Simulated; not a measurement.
# SbMo2: single-point calculation

SbMo2 (I4/mmm, 3 atoms in the cell), computed with DFT, PBE, plane waves, PAW.

The structure was built on a prototype by a generator; it need not be a known phase. The run did not end well. Figures and captions count atoms from 1; the log counts them from 0 in places.

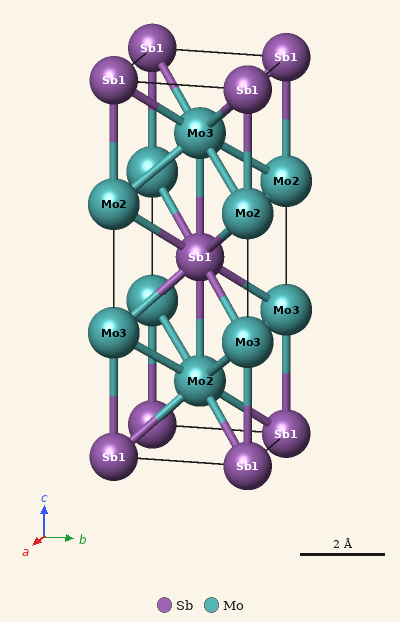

The structure (ball-and-stick view of the cell 2 times as large as that of the calculation, set on its symmetry axes, seen slightly off an axis; atoms are numbered from 1 in the order of the input).

**Input**
```yaml
crystal:
  lattice:
    - [-1.6682857857, 1.6682857857, 4.6443943487]
    - [1.6682857857, -1.6682857857, 4.6443943487]
    - [1.6682857857, 1.6682857857, -4.6443943487]
  atoms:
    - { symbol: Sb, position: [0.0, 0.0, 0.0] }
    - { symbol: Mo, position: [0.670898395, 0.670898395, 0.0] }
    - { symbol: Mo, position: [0.329101605, 0.329101605, 0.0] }
basis:
  ecutwfc: 420
kpoints:
  mp_grid: { grid: [20, 20, 20] }
hamiltonian:
  xc: pbe
scf:
  occupations: { method: gaussian, width: 0.1 }
  mixing: { algorithm: anderson, beta: 0.005, ndim: 1 }
  max_iter: 75
output:
  forces: true
  eigenvalues: true
  stress: true
```

Run on 1 thread of Intel Xeon @ 2.50GHz (Skylake/Cascade Lake), 192 GiB of memory available, shared host.

Run as:
```bash
dft run input.yaml --threads 1 --pin off --max-ram 2560MiB --backend cpu --events-out ev --progress --plain --runs-dir out
```

**The program's output**
```
basis.fft_grid_basis auto: the FFT boxes are laid along the combinations [[1, 0, 1], [0, 1, 1], [0, 0, 1]] of the cell's own vectors, 3.337, 3.337 and 5.209 Å long. The dense box has 24×24×36 points. Along the cell's own vectors, as sized, it would have 36×36×36, 2.25 times as many. Of the 16 symmetry operations that the crystal satisfies within crystal.symmetry.tolerance (time reversal apart; of a slab, those that keep its plane) the dense box along the cell's own vectors carries 16, and the one as laid loses 12 of those. basis.fft_grid_basis: typed keeps the cell's own vectors: state it where this run's energies or levels are differenced outside the engine with another run's, or held beside a run that keeps those vectors.
Engine: dft, x86_64-unknown-linux-gnu
Pseudopotentials: kind: paw
Pseudopotential: Sb, paw, valence charge 15, recommended cutoff 420 eV (normal), Sb.paw
Pseudopotential: Mo, paw, valence charge 14, recommended cutoff 420 eV (normal), Mo.paw
Functional definition: PBE
  parameter kappa = 0.804
  parameter beta = 0.06672455060314922
  exchange = pbe_x(kappa = kappa, mu = beta*pi^2/3)
  correlation = pbe_c(beta = beta)
Crystal: 3 atoms, lattice volume = 51.705 Å³
Basis set: ecut = 420 eV, 1019 PW (Γ), FFT grids on a1+a3, a2+a3, a3, exchange–correlation on 48×48×72 points (8 copies of the dense FFT grid, shifted against one another)
Bands: 26, of which v1, the nominal top of the filled ones, is band 22 counted from 1 (21 counted from 0)
Symmetry: 16 space group operations
Space group: I4/mmm (ITA 139), of the structure as read, at distance tolerance 3.7e-5 Å
k-points: 641 of 8000
Non-local potential: Sb, projectors of the file, l = 0: 2, l = 1: 2, l = 2: 2, l = 3: 2
Non-local potential: Mo, projectors of the file, l = 0: 3, l = 1: 2, l = 2: 2, l = 3: 1
PAW form: soft (Blöchl's): semilocal exchange-correlation on the pseudo side does not see the compensation charge
PAW one-centre angular grid: Sb, 590 points (default); XC on 64 Gauss nodes
PAW one-centre angular grid: Mo, 590 points (default); XC on 64 Gauss nodes
Initial density: superposition of atomic densities (neutral atoms: chi_scale 0, normalization atom), corrected by the library's trained network
Initial wavefunctions: pseudopotential atomic-orbital guess
Functional: x = pbe(κ = 0.804, μ = 0.2195149727645171), c = pbe(β = 0.06672455060314922)
SCF iter   1: F=—  HF=-16395.740064 eV  |F-HF|=—  |Δ(HF+E_count)|=         —  Δρ=6.38e-3  dr2=1.73e-2  ethr=1.77e-3  ⟨swp⟩=5.5  Hψ=67747  notcnv=0
preconditioner: auto → Kerker (q_TF=auto, 2.646 Å⁻¹)  [metal: Δε(μ)=0.002 eV  Ē_g=5.366 eV  σ=0.100 eV  W_gap=0.01  n_scr=10 (ndim 1)  ℏωp=21.3 eV  f_vac=0.000  D(μ)=2.30/eV (n_scr^D=24)]
SCF iter   2: F=—  HF=-16395.740542 eV  |F-HF|=—  |Δ(HF+E_count)|=   4.78e-4  Δρ=6.35e-3  dr2=1.75e-2  ethr=4.03e-5  ⟨swp⟩=1.7  Hψ=22740  notcnv=0
SCF iter   3: F=—  HF=-16395.740509 eV  |F-HF|=—  |Δ(HF+E_count)|=   3.36e-5  Δρ=6.32e-3  dr2=1.73e-2  ethr=4.03e-5  ⟨swp⟩=1.0  Hψ=16594  notcnv=0
SCF iter   4: F=—  HF=-16395.740467 eV  |F-HF|=—  |Δ(HF+E_count)|=   4.13e-5  Δρ=6.29e-3  dr2=1.72e-2  ethr=4.03e-5  ⟨swp⟩=1.0  Hψ=16594  notcnv=0
SCF iter   5: F=—  HF=-16395.740426 eV  |F-HF|=—  |Δ(HF+E_count)|=   4.09e-5  Δρ=6.26e-3  dr2=1.70e-2  ethr=3.99e-5  ⟨swp⟩=1.0  Hψ=16594  notcnv=0
SCF iter   6: F=—  HF=-16395.740386 eV  |F-HF|=—  |Δ(HF+E_count)|=   4.04e-5  Δρ=6.23e-3  dr2=1.68e-2  ethr=3.95e-5  ⟨swp⟩=1.0  Hψ=16594  notcnv=0
SCF iter   7: F=—  HF=-16395.740346 eV  |F-HF|=—  |Δ(HF+E_count)|=   3.99e-5  Δρ=6.20e-3  dr2=1.67e-2  ethr=3.92e-5  ⟨swp⟩=1.0  Hψ=16594  notcnv=0
SCF iter   8: F=—  HF=-16395.740307 eV  |F-HF|=—  |Δ(HF+E_count)|=   3.95e-5  Δρ=6.17e-3  dr2=1.65e-2  ethr=3.88e-5  ⟨swp⟩=1.0  Hψ=16594  notcnv=0
SCF iter   9: F=—  HF=-16395.740267 eV  |F-HF|=—  |Δ(HF+E_count)|=   3.92e-5  Δρ=6.14e-3  dr2=1.64e-2  ethr=3.84e-5  ⟨swp⟩=1.0  Hψ=16594  notcnv=0
SCF iter  10: F=—  HF=-16395.740229 eV  |F-HF|=—  |Δ(HF+E_count)|=   3.87e-5  Δρ=6.12e-3  dr2=1.62e-2  ethr=3.81e-5  ⟨swp⟩=1.0  Hψ=16594  notcnv=0
SCF iter  11: F=—  HF=-16395.740190 eV  |F-HF|=—  |Δ(HF+E_count)|=   3.83e-5  Δρ=6.09e-3  dr2=1.61e-2  ethr=3.77e-5  ⟨swp⟩=1.0  Hψ=16594  notcnv=0
SCF iter  12: F=—  HF=-16395.740153 eV  |F-HF|=—  |Δ(HF+E_count)|=   3.78e-5  Δρ=6.06e-3  dr2=1.59e-2  ethr=3.74e-5  ⟨swp⟩=1.0  Hψ=16594  notcnv=0
SCF iter  13: F=—  HF=-16395.740115 eV  |F-HF|=—  |Δ(HF+E_count)|=   3.77e-5  Δρ=6.03e-3  dr2=1.58e-2  ethr=3.70e-5  ⟨swp⟩=1.0  Hψ=16594  notcnv=0
SCF iter  14: F=—  HF=-16395.740078 eV  |F-HF|=—  |Δ(HF+E_count)|=   3.72e-5  Δρ=6.00e-3  dr2=1.56e-2  ethr=3.67e-5  ⟨swp⟩=1.0  Hψ=16594  notcnv=0
SCF iter  15: F=—  HF=-16395.740041 eV  |F-HF|=—  |Δ(HF+E_count)|=   3.69e-5  Δρ=5.97e-3  dr2=1.55e-2  ethr=3.64e-5  ⟨swp⟩=1.0  Hψ=16594  notcnv=0
SCF iter  16: F=—  HF=-16395.740004 eV  |F-HF|=—  |Δ(HF+E_count)|=   3.65e-5  Δρ=5.95e-3  dr2=1.53e-2  ethr=3.60e-5  ⟨swp⟩=1.0  Hψ=16594  notcnv=0
SCF iter  17: F=—  HF=-16395.739968 eV  |F-HF|=—  |Δ(HF+E_count)|=   3.61e-5  Δρ=5.92e-3  dr2=1.52e-2  ethr=3.57e-5  ⟨swp⟩=1.0  Hψ=16594  notcnv=0
SCF iter  18: F=—  HF=-16395.739933 eV  |F-HF|=—  |Δ(HF+E_count)|=   3.57e-5  Δρ=5.89e-3  dr2=1.51e-2  ethr=3.54e-5  ⟨swp⟩=1.0  Hψ=16594  notcnv=0
SCF iter  19: F=—  HF=-16395.739897 eV  |F-HF|=—  |Δ(HF+E_count)|=   3.52e-5  Δρ=5.86e-3  dr2=1.49e-2  ethr=3.50e-5  ⟨swp⟩=1.0  Hψ=16594  notcnv=0
SCF iter  20: F=—  HF=-16395.739862 eV  |F-HF|=—  |Δ(HF+E_count)|=   3.50e-5  Δρ=5.84e-3  dr2=1.48e-2  ethr=3.47e-5  ⟨swp⟩=1.0  Hψ=16594  notcnv=0
SCF iter  21: F=—  HF=-16395.739828 eV  |F-HF|=—  |Δ(HF+E_count)|=   3.48e-5  Δρ=5.81e-3  dr2=1.47e-2  ethr=3.44e-5  ⟨swp⟩=1.0  Hψ=16594  notcnv=0
SCF iter  22: F=—  HF=-16395.739793 eV  |F-HF|=—  |Δ(HF+E_count)|=   3.43e-5  Δρ=5.78e-3  dr2=1.45e-2  ethr=3.41e-5  ⟨swp⟩=1.0  Hψ=16594  notcnv=0
SCF iter  23: F=—  HF=-16395.739759 eV  |F-HF|=—  |Δ(HF+E_count)|=   3.38e-5  Δρ=5.75e-3  dr2=1.44e-2  ethr=3.38e-5  ⟨swp⟩=1.0  Hψ=16594  notcnv=0
SCF iter  24: F=—  HF=-16395.739726 eV  |F-HF|=—  |Δ(HF+E_count)|=   3.38e-5  Δρ=5.73e-3  dr2=1.43e-2  ethr=3.34e-5  ⟨swp⟩=1.0  Hψ=16594  notcnv=0
SCF iter  25: F=—  HF=-16395.739693 eV  |F-HF|=—  |Δ(HF+E_count)|=   3.30e-5  Δρ=5.70e-3  dr2=1.41e-2  ethr=3.31e-5  ⟨swp⟩=1.0  Hψ=16594  notcnv=0
SCF iter  26: F=—  HF=-16395.739660 eV  |F-HF|=—  |Δ(HF+E_count)|=   3.28e-5  Δρ=5.68e-3  dr2=1.40e-2  ethr=3.28e-5  ⟨swp⟩=1.0  Hψ=16594  notcnv=0
SCF iter  27: F=—  HF=-16395.739627 eV  |F-HF|=—  |Δ(HF+E_count)|=   3.24e-5  Δρ=5.65e-3  dr2=1.39e-2  ethr=3.25e-5  ⟨swp⟩=1.0  Hψ=16594  notcnv=0
SCF iter  28: F=—  HF=-16395.739595 eV  |F-HF|=—  |Δ(HF+E_count)|=   3.20e-5  Δρ=5.62e-3  dr2=1.37e-2  ethr=3.22e-5  ⟨swp⟩=1.0  Hψ=16594  notcnv=0
SCF iter  29: F=—  HF=-16395.739564 eV  |F-HF|=—  |Δ(HF+E_count)|=   3.17e-5  Δρ=5.60e-3  dr2=1.36e-2  ethr=3.19e-5  ⟨swp⟩=1.0  Hψ=16594  notcnv=0
SCF iter  30: F=—  HF=-16395.739532 eV  |F-HF|=—  |Δ(HF+E_count)|=   3.17e-5  Δρ=5.57e-3  dr2=1.35e-2  ethr=3.16e-5  ⟨swp⟩=1.0  Hψ=16594  notcnv=0
SCF iter  31: F=—  HF=-16395.739501 eV  |F-HF|=—  |Δ(HF+E_count)|=   3.12e-5  Δρ=5.54e-3  dr2=1.34e-2  ethr=3.14e-5  ⟨swp⟩=1.0  Hψ=16594  notcnv=0
SCF iter  32: F=—  HF=-16395.739483 eV  |F-HF|=—  |Δ(HF+E_count)|=   1.73e-5  Δρ=5.52e-3  dr2=1.32e-2  ethr=2.33e-6  ⟨swp⟩=1.3  Hψ=36688  notcnv=0
Mixer restart at iter 32: flushing history
iteration 32: the SCF's residuals had fallen too slowly under its mixing. It goes on by minimising its free energy, and can end on another state than longer mixing would; under `scf.algorithm: density_mixing` no SCF does so, but by `scf.convergence.dm_fallback`
SCF iter  33: F=—  HF=-16395.737762 eV  |F-HF|=—  |Δ(HF+E_count)|=   1.72e-3  Δρ=2.14e-3  dr2=4.35e-3  ethr=2.33e-6  ⟨swp⟩=4.1  Hψ=127897  notcnv=0
```

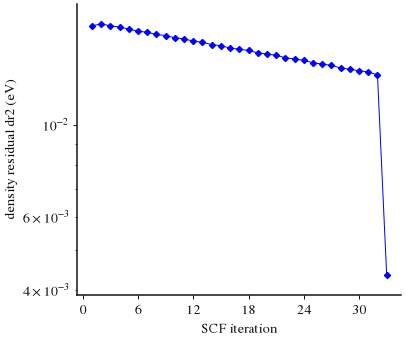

Convergence of the self-consistent field: density residual dr2 against the SCF iteration. The run ended after 33 iterations.

**What the run reported**

| quantity | value |
| --- | --- |
| outcome | stopped at the time limit |
| space group (tolerance 0.01 Å) | I4/mmm (139) |
| wall time | 3.5 min |
| peak memory | 1.8 GiB |

**Diagnosis**

The input was spoiled on purpose: mixing far too weak (`scf.mixing`). So small a step barely moves the density in each iteration. The run was cut off by its time limit, so the output is incomplete.
